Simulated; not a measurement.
# V_Ga-O_N in GaN (F-43m), charge +1, part 2 of 2

Wanted: the geometry of V_Ga-O_N at charge +1 in GaN (F-43m), and the states that it brings. We take a cell of 54 host atoms with 1 site emptied and O put on another atom's site.

Plane-wave PAW DFT, r2SCAN; relaxation and single points of a defect supercell at fixed charge in a uniform background.

So far: The starting structure; Relaxation, r2SCAN.

## 2. Relaxation, r2SCAN (continued)

Level of this step: plane-wave PAW DFT, r2SCAN; relaxation of all atoms of a defect supercell at fixed charge in a uniform background; PAW set soft_1.

The steps of the relaxation:

```tsv
step	energy less that of the first step (eV)	largest force component (eV/Å)
1	0.0000	1.8756
2	-1.6513	1.0009
3	-2.0963	0.0930
4	-2.0990	0.0144
5	-2.0990	0.0144
```

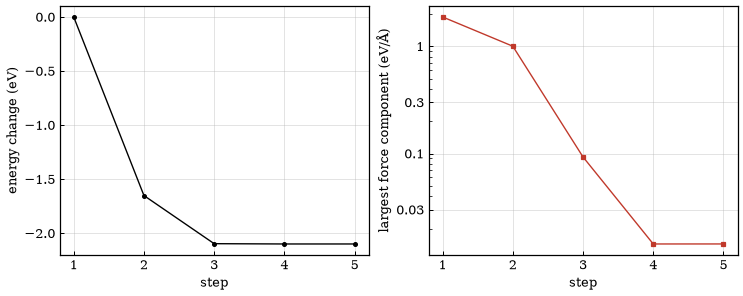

Energy and largest force along the relaxation.

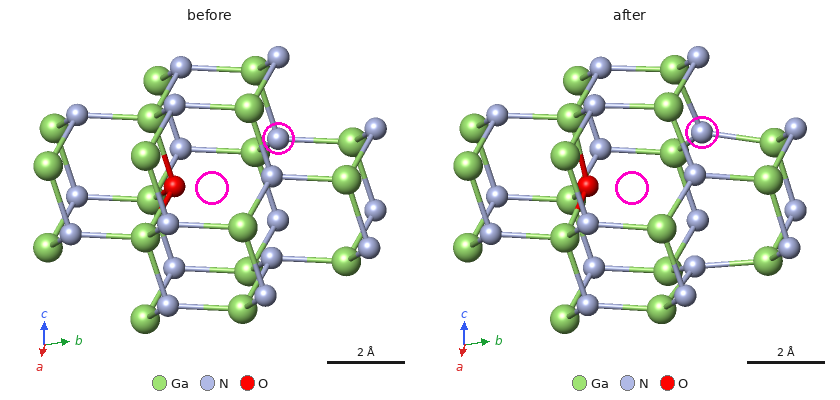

Before and after: the atoms that start within 5 Å of the centre. N18, which moves most, is ringed if it is among them. A ring with no atom in it marks the empty centre.

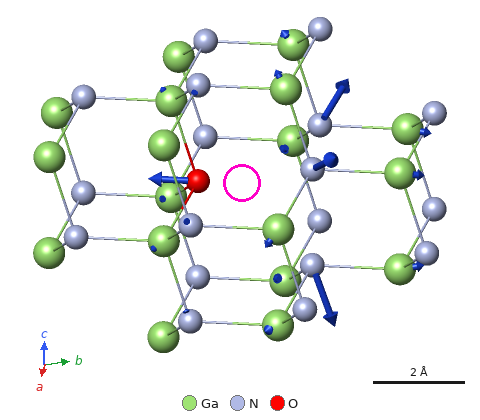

Displacements in the relaxation from the typed sites near the centre, exaggerated, the mean shift taken out; the longest in the cell stands for 0.25 Å. A ring marks the centre wherever it is empty.

The atoms that moved most (Å, from the sites as typed, ahead of the random displacement, the mean shift of all atoms taken out):

```tsv
atom	dx	dy	dz	length
N18	0.146	-0.146	-0.139	0.249
N34	-0.137	-0.145	0.147	0.248
N35	0.145	0.136	0.147	0.247
O30	-0.099	0.099	-0.100	0.172
Ga23	0.024	-0.038	0.024	0.051
Ga21	0.037	-0.023	0.024	0.050
Ga5	0.024	-0.024	0.035	0.049
Ga52	-0.037	0.014	0.013	0.041
```

The largest force component ends at 0.0144 eV/Å, within the tolerance of 0.02 eV/Å. The energy fell by 2.10 eV, counted from the randomly displaced start.

The atoms nearest to the centre after the run:

```tsv
atom	distance (Å)
O30	1.143
Ga25	2.468
Ga29	2.468
Ga46	2.470
N18	2.685
N35	2.687
N34	2.687
N8	3.313
N12	3.313
N26	3.314
N28	3.314
N47	3.316
N45	3.317
Ga17	3.338
Ga13	3.339
Ga31	3.341
```

## 3. Single point on the relaxed structure

This run also reports how far each state near the gap is spread, and the spin density at the nuclei.

Input file qp1_M1.point/input.yaml:

```yaml
crystal:
  checkpoint: "../qp1_M1.relax.run"
  host: checkpoint
total_charge: 1
basis:
  ecutwfc: 500
  xc_grid: 2
hamiltonian:
  xc: r2scan
  pseudopotentials: { kind: paw, paw: { folder: soft_1 } }
kpoints:
  mp_grid: { grid: [2, 2, 2], shift: [0.5, 0.5, 0.5] }
magnetization:
  spin_polarized: true
  initial_magnetization: 1
  spin_locking: { lock_magnetization: hard }
scf:
  occupations: { method: fixed }
  max_iter: 100
output:
  forces: true
  eigenvalues: true
  charged_corrections:
    epsilon: 6.0
    static_epsilon: 10.56
    defect_position: [0.375, 0.541667, 0.708333]
  eigenstates: { localisation: true }
  populations: true
  efg: {}
  band_densities: [{ bands: [v1, v1] }, { bands: [c1, c1] }]
  write_density: true
  write_potential: true
  volumetric_format: npy
  elf: true
checkpoint:
  read: "../qp1_M1.relax.run"
  write: "../qp1_M1.point.run"
  compress: false
  write_wavefunctions: false
  write_every: 100000
```

On the command line:

```sh
dft run input.yaml --threads 4 --pin off --max-ram 15073MiB --backend cpu --events-out ev --progress --plain --runs-dir out
```

Numbers of over 12 decimals in the logs are rounded to 6 here.

Log:

```text
[...]
crystal.checkpoint: the structure is that of <dir>, a `relax` run, at its step 5: its result, under r2scan at a charge of 1 e; 53 atoms read, 0 with a starting moment; crystal.structure_sha256 for this input is
[...]
Crystal: 53 atoms, lattice volume = 614.353 Å³
Basis set: ecut = 500 eV, 15593 PW (Γ), exchange–correlation on 144×144×144 points (8 copies of the dense FFT grid, shifted against one another)
Bands: 290, of which v1, the nominal top of the filled ones, is band 237 counted from 1 (236 counted from 0)
Symmetry: 1 space group operations
[...]
k-points: 4 of 8 (time reversal used)
[...]
Stability of the state it starts from, as read at its close in the collinear treatment: not read, because the mixer in use, unlike msr1, does not test its closes by its own steps (another_mixer); its run was given moments
Starting moments: Σ|m| = 1 μB on 53 of 53 sites; this step starts from the density that it was given
[...]
SCF iter   1: F=—  HF=-109159.317635 eV  |F-HF|=—  |Δ(HF+E_count)|=         —  Δρ=9.10e-7 (↑9.09e-7 ↓9.10e-7)  dr2=1.87e-8  dr2_τ=1.16e-10  dr2_m=8.69e-12  M=1.000 μB ∫|m|=3.174 μB  β_m=1.20  ethr=1.25e-11  ⟨swp⟩=3.0  Hψ=5716  notcnv=0
[...]
SCF iter   2: F=-109159.317635 eV  HF=-109159.317635 eV  |F-HF|=9.39e-9  |Δ(HF+E_count)|=   7.73e-9  Δρ=7.29e-7 (↑7.29e-7 ↓7.29e-7)  dr2=1.25e-8  dr2_τ=6.86e-11  dr2_m=7.22e-13  M=1.000 μB ∫|m|=3.174 μB  ethr=3.95e-12  ⟨swp⟩=5.6  Hψ=9925  notcnv=0
SCF 1 converged in 2 iterations: F = -109159.317635 eV  dr2 = 1.25e-8
[...]
this state was not tested for a lower state beside it, because the mixer in use, unlike msr1, does not test its closes by its own steps (another_mixer; see scf.mixing.algorithm and scf.lower_state_search)
SCF converged after 2 iterations
Magnetization: 1.0000 μB (237.0000 up, 236.0000 down)
Absolute magnetization: 3.1822 μB (∫|ρ↑−ρ↓|, with the PAW one-centre terms)
[...]
Per-site moments (μB) at R_I (Å): [(-6.194614936188097e-7, 0.802380), (-0.00264079, 0.801820), (-8.148845601813945e-6, 0.802419), [... 50 left out ...]
Free energy (F): -109159.317635 eV
[...]
Internal energy: -109159.317635 eV  (E = F + TS)
E sigma→0 (E₀):  -109159.317635 eV
Fermi energy:    8.882367 (↑ 8.857234, ↓ 8.882367) eV
[...]
--- Forces (eV/Å), atoms counted from 1 ---
  atom   1  Ga     0.00038816     0.00031332    -0.00241612
  atom   2  N     -0.00371423     0.00578230     0.00193775
  [... 5 atoms left out ...]
  atom   8  N      0.00284379    -0.00066293    -0.00390092
  [... 3 atoms left out ...]
  atom  12  N      0.00377864    -0.00376417    -0.00127665
  [... 5 atoms left out ...]
  atom  18  N      0.01010374    -0.01240469    -0.00784285
  [... 6 atoms left out ...]
  atom  25  Ga     0.00996875    -0.01240686     0.00942774
  atom  26  N      0.00282133     0.00243380     0.00240038
  [... 2 atoms left out ...]
  atom  29  Ga     0.01012810    -0.01445057     0.00728078
  atom  30  O     -0.00329216     0.00495805     0.00138649
  [... 3 atoms left out ...]
  atom  34  N     -0.00993788    -0.01274677     0.00945088
  atom  35  N      0.01254993     0.01195394     0.01021689
  [... 10 atoms left out ...]
  atom  46  Ga     0.01099622    -0.00847709     0.00666377
  [... 7 atoms left out ...]
  max |Σ_I F_I| component: 4.55e-3 eV/Å
--- PAW observables at the nuclei: V_zz in 10²¹ V/m², potentials from the cell's mean, atoms counted from 1 ---
  [... 14 lines on atoms farther from the defect left out ...]
  atom   8  N  V_zz =    +0.469084   η = 0.5575   by run symmetry: allowed
            electrostatic potential = -517.253619 V   contact ρ = 1412.265444 e/Å³   contact ρ_s (e/Å³): all electrons +0.007064, valence +0.008290
  [... 6 lines on atoms farther from the defect left out ...]
  atom  12  N  V_zz =    +0.502675   η = 0.4779   by run symmetry: allowed
[...]
atom  18  N  V_zz =    +8.188133   η = 0.0057   by run symmetry: allowed
[...]
atom  25  Ga V_zz =    +5.694602   η = 0.0871   by run symmetry: allowed
[...]
atom  26  N  V_zz =    +0.530908   η = 0.4586   by run symmetry: allowed
[...]
atom  29  Ga V_zz =    +5.686901   η = 0.0819   by run symmetry: allowed
[...]
atom  30  O  V_zz =    -8.134436   η = 0.0044   by run symmetry: allowed
[...]
atom  34  N  V_zz =    +7.900906   η = 0.0088   by run symmetry: allowed
[...]
atom  35  N  V_zz =    +7.982829   η = 0.0063   by run symmetry: allowed
[...]
atom  46  Ga V_zz =    +5.696292   η = 0.0985   by run symmetry: allowed
[...]
--- Charged-cell corrections in eV (Makov–Payne, q = +1.000 e, ε = 6.000 of the electrons, 10.560 with the ions) ---
[...]
E_corr1          = +0.407697  (monopole, q²α_M/2εL)
  F Makov-Payne    = n/a  (the rows are of the electrons' constant alone; dft place-levels tells what screens the charge)
[...]
--- Band table (eV; the first three rows and the last of 8) ---
[...]
[... further k-points left out ...]
--- Löwdin populations: 53 sites ---
  site symbol       q [e]    m [muB]
     0     Ga     12.1448     0.0000
     1      N      5.7965    -0.0034
  [... 5 atoms left out ...]
     7      N      5.7975     0.0007
  [... 3 atoms left out ...]
    11      N      5.7977     0.0006
  [... 5 atoms left out ...]
    17      N      5.5387    -0.8699
  [... 6 atoms left out ...]
    24     Ga     12.0778     0.0012
    25      N      5.7976     0.0018
  [... 2 atoms left out ...]
    28     Ga     12.0774     0.0013
    29      O      6.6967     0.0117
  [... 3 atoms left out ...]
    33      N      5.5392     0.8905
    34      N      5.5379     0.8944
  [... 10 atoms left out ...]
    45     Ga     12.0778    -0.0023
  [... 7 atoms left out ...]
  spilling = 0.001704 (of n_electrons = 473.000000)
--- Band densities, each state counted as filled ---
  window                                       electrons  max residual (eV)  cut levels
  bands: [v1, v1]                    1.000000 + 1.000000             2.6e-5           0
  bands: [c1, c1]                    1.000000 + 1.000000             2.4e-5           0
```

Wall time 2.1 min (4 threads of Arm Neoverse V2, shared host); peak memory 4.7 GiB; 7.8 min of CPU time.

From eigenstates.tsv, first k-point; energies on the run's zero. The participation number counts the atoms that a state is spread over, of 53; bands count from 0.

```tsv
spin	band	energy (eV)	occupation	participation	largest share on	share
down	230	8.178	1.00	32.7	N10	0.06
down	231	8.206	1.00	29.6	N20	0.06
down	232	8.404	1.00	32.6	N41	0.05
down	233	8.437	1.00	34.7	N49	0.05
down	234	8.822	1.00	29.6	N37	0.05
down	235	8.882	1.00	32.9	N2	0.05
down	236	9.826	0.00	4.2	N35	0.41
down	237	10.354	0.00	3.6	N34	0.44
down	238	11.906	0.00	51.7	N12	0.02
down	239	13.645	0.00	49.2	Ga29	0.03
down	240	13.716	0.00	43.5	Ga25	0.05
up	231	8.193	1.00	33.4	N49	0.05
up	232	8.197	1.00	33.5	N41	0.06
up	233	8.370	1.00	33.7	N20	0.05
up	234	8.408	1.00	34.7	N49	0.04
up	235	8.803	1.00	29.3	N39	0.06
up	236	8.857	1.00	32.5	N39	0.05
up	237	10.111	0.00	2.2	N18	0.67
up	238	11.862	0.00	51.7	N26	0.02
up	239	13.606	0.00	50.3	Ga29	0.03
up	240	13.678	0.00	43.4	Ga46	0.05
up	241	13.783	0.00	48.2	Ga42	0.03
```

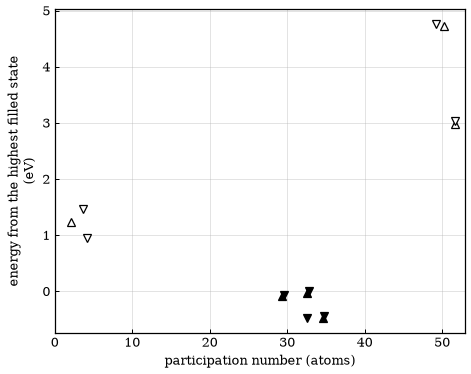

States next to the filling edge at the first k-point: energy against spread. Filled marks are occupied, open marks empty; triangles up and down are the spins.

Under r2SCAN at the first k-point of a 2×2×2 shifted mesh, the highest filled state is spin down, spread over 33 of 53 atoms, and the lowest empty one, 0.94 eV above it, is spin down, spread over 4 of 53 atoms.

Valence electrons by atom (Löwdin), nearest atoms first, with the excess over far atoms of the same element, which can also hold differences between inequivalent host sites (the log counts sites from 0):

```tsv
atom	distance from the centre (Å)	electrons	excess
O30	1.14	6.697	-
Ga25	2.47	12.078	-0.069
Ga29	2.47	12.077	-0.069
Ga46	2.47	12.078	-0.069
N18	2.68	5.539	-0.255
N35	2.69	5.538	-0.256
N34	2.69	5.539	-0.255
N8	3.31	5.797	0.004
```

The largest moments in the atoms' spheres: N35 0.62, N34 0.61, N18 -0.60, N32 0.07, N20 0.04, N24 0.04 μB.

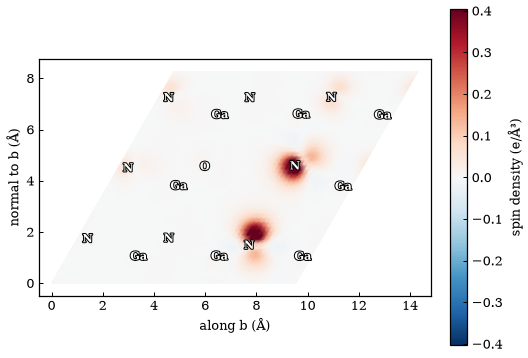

Spin density in the bc plane at fractional x = 0.375, through the centre, with atoms of Ga and N and O within 0.45 Å of it.

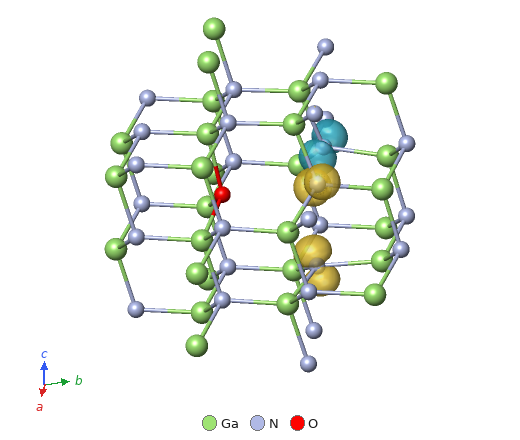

Surfaces of spin density = ±0.17 e/Å³, which hold about 50 % of the integral of its size. The two colours are the two signs. Atoms within 5.5 Å of the centre are drawn.

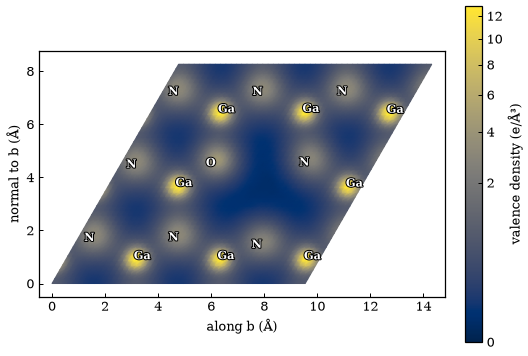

Valence density in the bc plane at fractional x = 0.375, through the centre, with atoms of Ga and N and O within 0.45 Å of it. It is the smooth field of the valence electrons, not physical close to the nuclei. The colour scale is stretched toward low values.

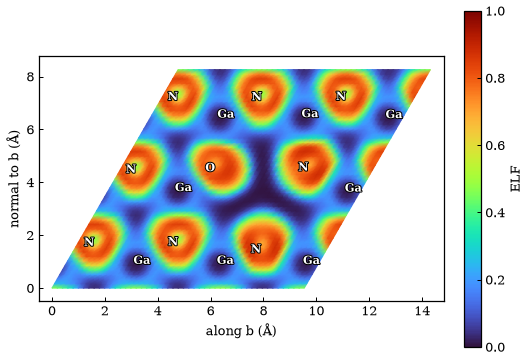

ELF in the bc plane at fractional x = 0.375, through the centre, with atoms of Ga and N and O within 0.45 Å of it. It is the smooth field of the valence electrons, not physical close to the nuclei.

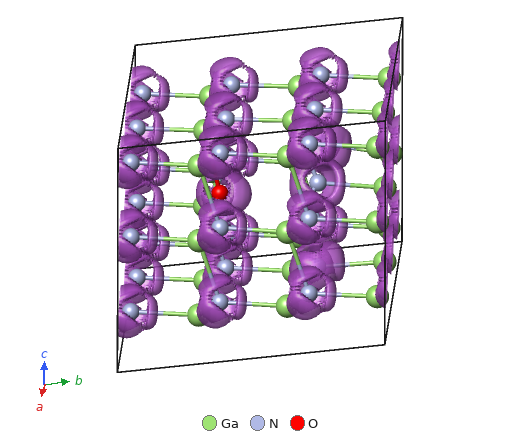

Surface of ELF = 0.8.

## 4. Outcome

```json
{"charge": "+1", "total moment": "1.00 μB, locked in the input", "energy gained in the first finished relaxation of this state as set up": "2.10 eV, from the randomly displaced start", "largest displacement from the ideal sites": "0.25 Å", "atoms nearest to the centre": "O 1.14, Ga 2.47, Ga 2.47, Ga 2.47, N 2.68, N 2.69, N 2.69 Å", "highest filled state at the first k-point": "spin down, spread over 33 of 53 atoms", "lowest empty state at the first k-point": "0.94 eV above it, spin down, spread over 4 of 53 atoms", "largest moment in an atom's sphere": "0.62 μB on N35; 2 others come within a tenth of that"}
```

At charge +1 the cell relaxes by 2.10 eV from its start (a figure that depends in part on that start) in its first finished relaxation; after the last one (r2SCAN) atoms stand up to 0.25 Å from the ideal sites; at the first k-point the highest filled state is spread over 33 of 53 atoms and the lowest empty one lies 0.94 eV above it. The energy fell by 2.099 eV from the randomly displaced start; against the sites as typed, N18 ends farthest off, by 0.25 Å, once the mean shift is taken out. What this leaves open: r2SCAN makes the gap too small and tends to spread out bound carriers.

[Logs are printed without paths, hosts, clocks, repeated set-up lines and the standing remarks that a program may print on its own settings, such as how far it seeks lower states.]

[Hosts, paths, dates, database ids (printed as entryN), source tags and the programs' standing remarks are cut or masked in the printed files.]

[A defect's name tells the site on which it was built; relaxed atoms can leave that site.]

[For some hosts the program warned that the k-mesh of the response run may be too coarse for force constants and the static dielectric constant; such warnings are not shown here.]
